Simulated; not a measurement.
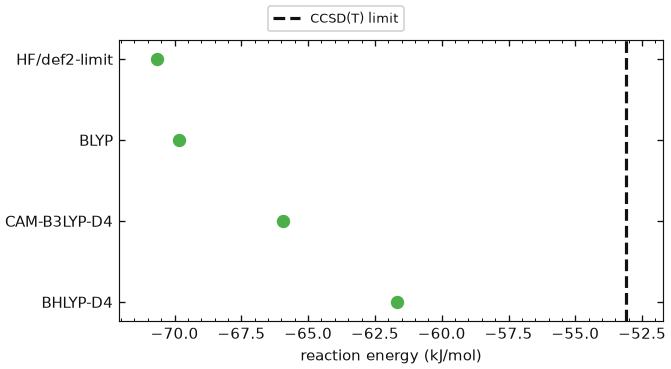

Electronic reaction energy of CH₈Sn₂ ([SnH3][CH2][SnH3]) + CHF₃O (OC(F)(F)F) → CH₃F₃OSn (FC(F)(F)[O][SnH3]) + CH₆Sn ([CH3][SnH3]) (SMILES in brackets) at several levels (functionals in def2-TZVPP unless a basis is named), isolated molecules at PBE0-D4 triple-zeta geometries, minima by their frequencies, no zero-point or thermal terms. The line is frozen-core CCSD(T) at the basis limit (MP2 extrapolated from triple and quadruple zeta, plus CCSD(T) less MP2 in a smaller set). No dispersion term is added to BLYP. Core potentials past Kr.

Q: What do zero-point energy and temperature add?

A: Zero-point change −1.3 kJ/mol; at 298.15 K and 1 bar the CCSD(T) limit plus thermal terms gives an enthalpy of reaction of −54.2 and a free energy of −51.1 kJ/mol (harmonic PBE0-D4 modes, ideal gas).

Q: What range do the values span, the line included?

A: From −70.7 kJ/mol (HF/def2-limit) to −53.1 kJ/mol (CCSD(T) limit).

Note: outer-core shells are correlated without core-valence functions, which makes the correlated values less sure; spin-orbit coupling is left out, and with Sn it can shift these values.
